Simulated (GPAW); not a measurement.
# Ni K ELNES/XANES of a NiO2 monolayer from DFT

Aim: the polarisation-dependent near-edge structure of a NiO2 monolayer.

Calculated with GPAW 26.7.0; X-ray absorption from dipole matrix elements to empty bands, plane-wave PAW PBE.

## 1. The starting structure

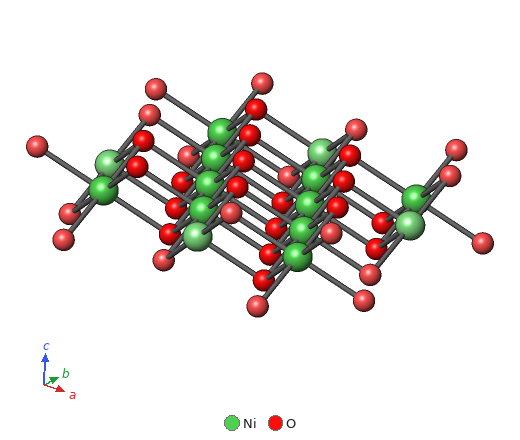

Start, viewed slightly off an axis; nickel green, oxygen red. Some periodic images of atoms are drawn too.

The cell holds 21 atoms: 7 Ni and 14 O. Cell: a = 7.514 Å, b = 7.514 Å, c = 11.500 Å, α = 90.0°, β = 90.0°, γ = 120.0°. It derives from NiO2. 21-site supercell of NiO2 monolayer. Vacuum lies along c.

## 2. Relaxation

Bond lengths around the absorber set the edge shape, so the atoms are relaxed before any spectrum.

The input, relax.py:

```python
import numpy as np
from ase import Atoms
from ase.parallel import parprint, paropen
from gpaw import GPAW, PW, FermiDirac, Mixer, MixerDif, setup_paths
from ase.optimize import BFGS

atoms = Atoms('Ni7O14',
    cell=[[-7.1, 2.45951215, 0],
     [1.42, -7.37853644, 0],
     [0, 0, 11.5]],
    scaled_positions=[[0, 0, 0.5],
     [0.4285714, 0.1428571, 0.5],
     [0.8571429, 0.2857143, 0.5],
     [0.2857143, 0.4285714, 0.5],
     [0.7142857, 0.5714286, 0.5],
     [0.1428571, 0.7142857, 0.5],
     [0.5714286, 0.8571429, 0.5],
     [0.7619048, 0.8095238, 0.5826087],
     [0.1904762, 0.952381, 0.5826087],
     [0.6190476, 0.0952381, 0.5826087],
     [0.047619, 0.2380952, 0.5826087],
     [0.4761905, 0.3809524, 0.5826087],
     [0.9047619, 0.5238095, 0.5826087],
     [0.3333333, 0.6666667, 0.5826087],
     [0.952381, 0.7619048, 0.4173913],
     [0.3809524, 0.9047619, 0.4173913],
     [0.8095238, 0.047619, 0.4173913],
     [0.2380952, 0.1904762, 0.4173913],
     [0.6666667, 0.3333333, 0.4173913],
     [0.0952381, 0.4761905, 0.4173913],
     [0.5238095, 0.6190476, 0.4173913]],
    pbc=True)
atoms.calc = GPAW(legacy_gpaw=True, mode=PW(450, force_complex_dtype=True), xc='PBE', setups={},
    kpts={'size': (3, 3, 1), 'gamma': True}, occupations=FermiDirac(0.08),
    charge=0, mixer=Mixer(0.05, 8, 50), maxiter=150,
    convergence={'density': 0.0001, 'eigenstates': 1e-6}, txt='relax.txt')
steps = []
opt = BFGS(atoms, logfile='-')
opt.attach(lambda: steps.append([atoms.get_potential_energy(), float(np.linalg.norm(atoms.get_forces(), axis=1).max())]))
done = opt.run(fmax=0.06, steps=35)
out = dict(done=bool(done), steps=steps, frac=atoms.get_scaled_positions().tolist())
import json
with paropen('out.json', 'w') as f:
    json.dump(out, f)
```

Launch:

```bash
$ OMP_NUM_THREADS=1 mpirun -n 4 gpaw python relax.py
```

Numbers of over 12 decimals in the logs are rounded to 6 here.

The log of the run:

```text
Input parameters:
  convergence: {density: 0.0001,
                eigenstates: 1e-06}
  kpts: {gamma: True,
         size: (3, 3, 1)}
  maxiter: 150
  mixer: {backend: pulay,
          beta: 0.05,
          method: separate,
          nmaxold: 8,
          weight: 50}
  mode: {ecut: 450.000000,
         force_complex_dtype: True,
         name: pw}
  occupations: {fixmagmom: False,
                name: fermi-dirac,
[...]
(s=0, k=1, n=97, [0.00, 0.33, 0.00]) -> (s=0, k=1, n=98, [0.00, 0.33, 0.00])
No difference between direct/indirect transitions

Forces in eV/Ang:
  0 Ni    0.00000    0.00000    0.00000
  1 Ni   -0.00015    0.00018    0.00009
  2 Ni    0.00004   -0.00014    0.00014
  3 Ni   -0.00015   -0.00006   -0.00012
[...]
19 O    -0.00040    0.00010   -0.02072
 20 O    -0.00000    0.00002   -0.02082
Step     Time          Energy          fmax
BFGS:    0 22:33:21     -124.941581        0.020996
[key lines of the parts left out:]
Converged after 20 iterations.
Dipole moment: (0.000000, 0.000000, -0.000000) |e|*Ang
Free energy:   -124.941581
Fermi level: -3.08672
```

It took 2 min on 4 MPI ranks of Arm Neoverse V1, shared host; peak memory 0.36 GiB; 8 min of CPU time.

The forces of the start geometry were already under the goal, so no step was taken.

## 3. Ground state of the crystal

The ground state comes first: it tells whether the system has a gap, which decides how the excited electron is treated.

The input, scf.py:

```python
import numpy as np
from ase import Atoms
from ase.parallel import parprint, paropen
from gpaw import GPAW, PW, FermiDirac, Mixer, MixerDif, setup_paths
from gpaw.test import gen
setup_paths.insert(0, '.')
gen('Ni', name='nch1s', xcname='PBE', corehole=(1, 0, 0), write_xml=True)
from gpaw.mpi import world
world.barrier()

atoms = Atoms('Ni7O14',
    cell=[[-7.1, 2.45951215, 0],
     [1.42, -7.37853644, 0],
     [0, 0, 11.5]],
    scaled_positions=[[0, 0, 0.5],
     [0.4285714, 0.1428571, 0.5],
     [0.8571429, 0.2857143, 0.5],
     [0.2857143, 0.4285714, 0.5],
     [0.7142857, 0.5714286, 0.5],
     [0.1428571, 0.7142857, 0.5],
     [0.5714286, 0.8571429, 0.5],
     [0.7619048, 0.8095238, 0.5826087],
     [0.1904762, 0.952381, 0.5826087],
     [0.6190476, 0.0952381, 0.5826087],
     [0.047619, 0.2380952, 0.5826087],
     [0.4761905, 0.3809524, 0.5826087],
     [0.9047619, 0.5238095, 0.5826087],
     [0.3333333, 0.6666667, 0.5826087],
     [0.952381, 0.7619048, 0.4173913],
     [0.3809524, 0.9047619, 0.4173913],
     [0.8095238, 0.047619, 0.4173913],
     [0.2380952, 0.1904762, 0.4173913],
     [0.6666667, 0.3333333, 0.4173913],
     [0.0952381, 0.4761905, 0.4173913],
     [0.5238095, 0.6190476, 0.4173913]],
    pbc=True)
atoms.calc = calc = GPAW(legacy_gpaw=True, mode=PW(450, force_complex_dtype=True), xc='PBE', setups={0: 'nch1s'},
    kpts={'size': (4, 4, 1), 'gamma': True}, occupations=FermiDirac(0.05),
    charge=0, mixer=Mixer(0.05, 8, 50), maxiter=150,
    convergence={'density': 0.0001, 'eigenstates': 1e-6}, txt='scf.txt')
energy = atoms.get_potential_energy() + calc.get_reference_energy()
ef = calc.get_fermi_level()
out = dict(energy=energy, fermi=ef, forces=atoms.get_forces().tolist())
parprint(f'all-electron energy {energy:.4f} eV, Fermi level {ef:.4f} eV')
ev = np.array([[calc.get_eigenvalues(k, s) for k in range(len(calc.get_ibz_k_points()))] for s in range(calc.get_number_of_spins())])
out['homo'], out['lumo'], out['counts'] = ev[ev < ef].max(), ev[ev > ef].min(), sorted(set((ev < ef).sum((0, 2)).tolist()))
out['filled'] = (ev[:, 0] < ef).sum(1).tolist()
import json
with paropen('out.json', 'w') as f:
    json.dump(out, f)
```

Launch:

```bash
$ OMP_NUM_THREADS=1 mpirun -n 4 gpaw python scf.py
```

The log of the run:

```text
Input parameters:
  convergence: {density: 0.0001,
                eigenstates: 1e-06}
  kpts: {gamma: True,
         size: (4, 4, 1)}
  maxiter: 150
  mixer: {backend: pulay,
          beta: 0.05,
          method: separate,
          nmaxold: 8,
          weight: 50}
  mode: {ecut: 450.000000,
         force_complex_dtype: True,
         name: pw}
  occupations: {fixmagmom: False,
                name: fermi-dirac,
                width: 0.05}
  setups: {0: nch1s}
  xc: PBE

Initialize ...

[... PAW data sets ...]

Reference energy: -318147.921993  # eV

Spin-paired calculation

[... convergence settings ...]
Symmetries present (total): 2
  [... symmetry matrices ...]

16 k-points: 4 x 4 x 1 Monkhorst-Pack grid + [1/8,1/8,0.000000]
10 k-points in the irreducible part of the Brillouin zone
       k-points in crystal coordinates                weights
   0:     0.00000000    0.00000000    0.00000000          1/16
   1:     0.00000000    0.25000000    0.00000000          2/16
   2:     0.00000000    0.50000000    0.00000000          1/16
   3:     0.25000000   -0.25000000    0.00000000          2/16
   4:     0.25000000    0.00000000    0.00000000          2/16
   5:     0.25000000    0.25000000    0.00000000          2/16
   6:     0.25000000    0.50000000    0.00000000          2/16
   7:     0.50000000    0.00000000    0.00000000          1/16
   8:     0.50000000    0.25000000    0.00000000          2/16
   9:     0.50000000    0.50000000    0.00000000          1/16

Wave functions: Plane wave expansion
  Cutoff energy: 450.000 eV
  Number of coefficients (min, max): 12105, 12213
  Pulay-stress correction: 0.000000 eV/Ang^3 (de/decut=0.000000)
  Using FFTW library
  Wavefunction extrapolation:
    Improved wavefunction reuse through dual PAW basis

Occupation numbers: Fermi-Dirac:
  width: 0.0500  # eV

Eigensolver
   Davidson(niter=2)

Densities:
  Coarse grid: 40*40*60 grid
  Fine grid: 80*80*120 grid
  Total Charge: 0.000000

Density mixing:
  Method: separate
  Backend: pulay
  Linear mixing parameter: 0.05
  old densities: 8
  Width of damping distribution: 1.1
  Damping of long wavelength oscillations: 50

[... Hamiltonian set-up ...]
Number of atoms: 21
Number of atomic orbitals: 140
Number of bands in calculation: 122
Number of valence electrons: 196
Bands to converge: occupied

... initialized

Initializing position-dependent things.

Density initialized from atomic densities
Creating initial wave functions:
  122 bands from LCAO basis set

               O
          O      O      O
           Ni     Ni     Ni
            ONi    ONi
               Ni    ONi
         O      O      O
                  O

Atomic positions and initial magnetic moments

Positions:
   0 Ni     0.000000    0.000000    5.750000    ( 0.0000,  0.0000,  0.0000)
   1 Ni    -2.840000    0.000000    5.750000    ( 0.0000,  0.0000,  0.0000)
   2 Ni    -5.680000    0.000000    5.750000    ( 0.0000,  0.0000,  0.0000)
   3 Ni    -1.420000   -2.459512    5.750000    ( 0.0000,  0.0000,  0.0000)
   4 Ni    -4.260000   -2.459512    5.750000    ( 0.0000,  0.0000,  0.0000)
   5 Ni     0.000000   -4.919024    5.750000    ( 0.0000,  0.0000,  0.0000)
   6 Ni    -2.840000   -4.919025    5.750000    ( 0.0000,  0.0000,  0.0000)
[...]
18 O     -4.260000   -0.819837    4.800000    ( 0.0000,  0.0000,  0.0000)
  19 O      0.000000   -3.279350    4.800000    ( 0.0000,  0.0000,  0.0000)
  20 O     -2.840000   -3.279349    4.800000    ( 0.0000,  0.0000,  0.0000)

Unit cell:
           periodic     x           y           z      points  spacing
  1. axis:    yes   -7.100000    2.459512    0.000000    40     0.1627
  2. axis:    yes    1.420000   -7.378536    0.000000    40     0.1627
  3. axis:    yes    0.000000    0.000000   11.500000    60     0.1917

  Lengths:   7.513934   7.513934  11.500000
  Angles:   90.000000  90.000000 120.000000

Effective grid spacing dv^(1/3) = 0.1803

iter:   1  -131.910762
iter:   2  -128.013725   -0.59  -1.21
iter:   3  -125.533980   -0.92  -1.30
iter:   4  -125.410866   -1.54  -1.47
iter:   5  -125.735336   -1.63  -1.49
iter:   6  -125.427948   -1.55  -1.84
iter:   7  -124.936362   -2.23  -1.92
iter:   8  -124.918136   -2.50  -2.55
iter:   9  -124.914795c  -3.18  -2.84
iter:  10  -124.909911c  -3.54  -2.98
iter:  11  -124.910322c  -3.99  -3.57
iter:  12  -124.910344c  -4.28  -3.37
iter:  13  -124.909807c  -4.24  -3.37
iter:  14  -124.909798c  -4.60  -3.95
iter:  15  -124.909826c  -4.78  -4.12c
iter:  16  -124.909808c  -5.08  -3.95
iter:  17  -124.909796c  -5.26  -4.10c
iter:  18  -124.909795c  -5.42  -4.39c
iter:  19  -124.909795c  -5.64  -4.65c
iter:  20  -124.909796c  -5.81  -4.77c
iter:  21  -124.909796c  -6.01c -4.89c

Converged after 21 iterations.

Dipole moment: (0.000000, 0.000000, -0.000000) |e|*Ang

Energy contributions relative to reference atoms: (reference = -318147.921993)

Kinetic:        +37.283359
Potential:      -34.301578
External:        +0.000000
XC:            -127.831237
Entropy (-ST):   -0.000005
Local:           -0.060338
SIC:             +0.000000
--------------------------
Free energy:   -124.909798
Extrapolated:  -124.909796

Showing only first 2 kpts
 Kpt  Band  Eigenvalues  Occupancy
  0    96     -4.07123    2.00000
  0    97     -3.82803    2.00000
  0    98     -2.20487    0.00000
  0    99     -2.20485    0.00000

  1    96     -3.96127    2.00000
  1    97     -3.74834    2.00000
  1    98     -2.37050    0.00000
  1    99     -2.33128    0.00000

Fermi level: -3.09238

Gap: 1.290 eV
Transition (v -> c):
  (s=0, k=1, n=97, [0.00, 0.25, 0.00]) -> (s=0, k=5, n=98, [0.25, 0.25, 0.00])
Direct/indirect transitions are different
Direct gap: 1.299 eV
Transition at: (s=0, k=5, n=97, [0.25, 0.25, 0.00])

Forces in eV/Ang:
  0 Ni    0.00000    0.00000    0.00000
  1 Ni    0.00024   -0.00003   -0.00002
  2 Ni   -0.00017    0.00009    0.00000
  3 Ni    0.00021    0.00015    0.00001
  4 Ni   -0.00021   -0.00015   -0.00001
  5 Ni    0.00017   -0.00009   -0.00000
  6 Ni   -0.00024    0.00003    0.00002
[...]
18 O     0.00008    0.00076   -0.01256
 19 O    -0.00029    0.00061   -0.01208
 20 O    -0.00040   -0.00047   -0.01228
Scalar-relativistic atomic PBE calculation for Ni (Nickel, Z=28)
Core hole in 1s state (1s occupation: 2.0)
600 radial gridpoints.
|------------------------------------------------|
|------------------------------------------------|
[... the atom generator's iteration count ...]

Energy contributions:
-------------------------
Kinetic:    +1540.929779
XC:           -63.221932
Potential:  -2997.953785
-------------------------
Total:      -1520.245939

state      eigenvalue         ekin         rmax
-----------------------------------------------
1s^2.0 :  -301.662818   390.204282        0.035
2s^2.0 :   -36.071156    72.699164        0.205
2p^6.0 :   -31.042670    70.832382        0.165
3s^2.0 :    -4.079976    15.945930        0.639
3p^6.0 :    -2.623679    13.987349        0.647
3d^8.0 :    -0.326137     8.968058        0.630
4s^2.0 :    -0.207324     1.284088        2.237
4p^0.0 :    -0.045048     0.515423        3.183
-----------------------------------------------
(units: Bohr and Hartree)

Generating PAW setup
Kinetic energy of the core from tauc = 1395.318382
Cutoffs:
rc(s)=2.200
rc(p)=2.280
rc(d)=2.150
rc(vbar)=2.220
rc(comp)=2.180
rc(nct)=2.280

Kinetic energy of the core states: 1382.693043
Charge: 0.0
Core electrons: 12.0
Valence electrons: 16.0
Pseudo-core charge: 0.042185
Shape function alpha=2.104
Pseudo-electron charge 4.261557
state    eigenvalue         norm
--------------------------------
4s(2) :    -0.207324     1.058068
*s    :     0.792676
3p(6) :    -2.623679     0.051383
4p(0) :    -0.045048     1.003472
3d(8) :    -0.326137     0.224367
*d    :     0.673863
--------------------------------

Diagonalizing with gridspacing h=0.050

state   all-electron     PAW
-------------------------------
4s:      -0.207324    -0.207563
3p:      -2.623679    -2.624413
3d:      -0.326137    -0.326889
*f:                    0.070702
-------------------------------
all-electron energy -318272.8318 eV, Fermi level -3.0924 eV
```

Wall time 3.4 min (4 MPI ranks); peak memory 0.41 GiB.

The mesh shows a gap of 1.29 eV. The excited electron is kept all the same, which keeps the cell neutral.

## 4. Cell without a hole, the energy reference

The photon energy needs a difference of total energies, so the cell and mesh of the coming hole run are first run without a hole.

scf.py, as its differences from that of step 3:

```diff
@@ -37,3 +37,3 @@
 atoms.calc = calc = GPAW(legacy_gpaw=True, mode=PW(450, force_complex_dtype=True), xc='PBE', setups={0: 'nch1s'},
-    kpts={'size': (4, 4, 1), 'gamma': True}, occupations=FermiDirac(0.05),
+    kpts={'size': (3, 3, 1), 'gamma': True}, occupations=FermiDirac(0.02),
     charge=0, mixer=Mixer(0.05, 8, 50), maxiter=150,
```

The log of the run:

```text
Input parameters:
  convergence: {density: 0.0001,
                eigenstates: 1e-06}
  kpts: {gamma: True,
         size: (3, 3, 1)}
  maxiter: 150
  mixer: {backend: pulay,
          beta: 0.05,
          method: separate,
          nmaxold: 8,
          weight: 50}
  mode: {ecut: 450.000000,
         force_complex_dtype: True,
         name: pw}
  occupations: {fixmagmom: False,
                name: fermi-dirac,
[...]
*s    :     0.792676
3p(6) :    -2.623679     0.051383
4p(0) :    -0.045048     1.003472
3d(8) :    -0.326137     0.224367
*d    :     0.673863
--------------------------------

Diagonalizing with gridspacing h=0.050

state   all-electron     PAW
-------------------------------
4s:      -0.207324    -0.207563
3p:      -2.623679    -2.624413
3d:      -0.326137    -0.326889
*f:                    0.070702
-------------------------------
all-electron energy -318272.8628 eV, Fermi level -2.9074 eV
[key lines of the parts left out:]
Converged after 20 iterations.
Dipole moment: (0.000000, 0.000000, -0.000000) |e|*Ang
Free energy:   -124.940846
Fermi level: -2.90744
```

Elapsed: 2 min, on 4 MPI ranks; peak memory 0.37 GiB; 8 min of CPU time.

Reference energy: -318272.863 eV with the cores included.

(Continued in part 2 of 3.)

[Banner, clock and machine lines of the logs are left out without a mark of their own.]

[Logs are printed without paths, hosts, clocks, repeated set-up lines and the standing remarks that a program may print on its own settings, such as how far it seeks lower states.]

[Hosts, paths, dates, database ids (printed as entryN), source tags and the programs' standing remarks are cut or masked in the printed files.]

[Lists of maxima count a maximum above −3 eV only where it reaches 4 % of the highest in the window and stands out from its surroundings by 2 % of it (1.5 % where it reaches 55 %); shoulders and weaker maxima are passed over, and of the rest the first, up to two pre-edge ones and the few strongest are named.]
